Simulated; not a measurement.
```xyz
3
charge 0, multiplicity 2
H     0.7959    0.2360   -1.2765
C     0.2435    0.0786   -0.3875
C    -0.3882   -0.1015    0.6406
```

Geometry: a fixed input geometry, not necessarily a minimum.

What structure does this define?

The molecule is C₂H. It is an open-shell species. All atoms lie on one line. Coordination: 1 C linear.

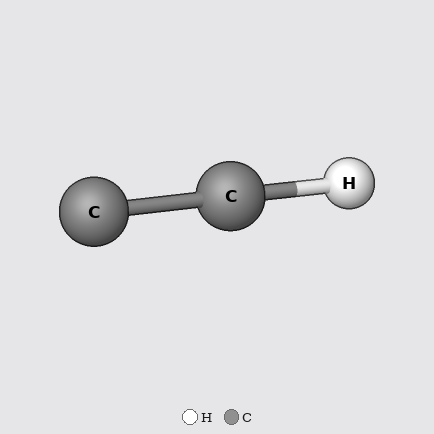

Simulated data, not a measurement (program: the program).
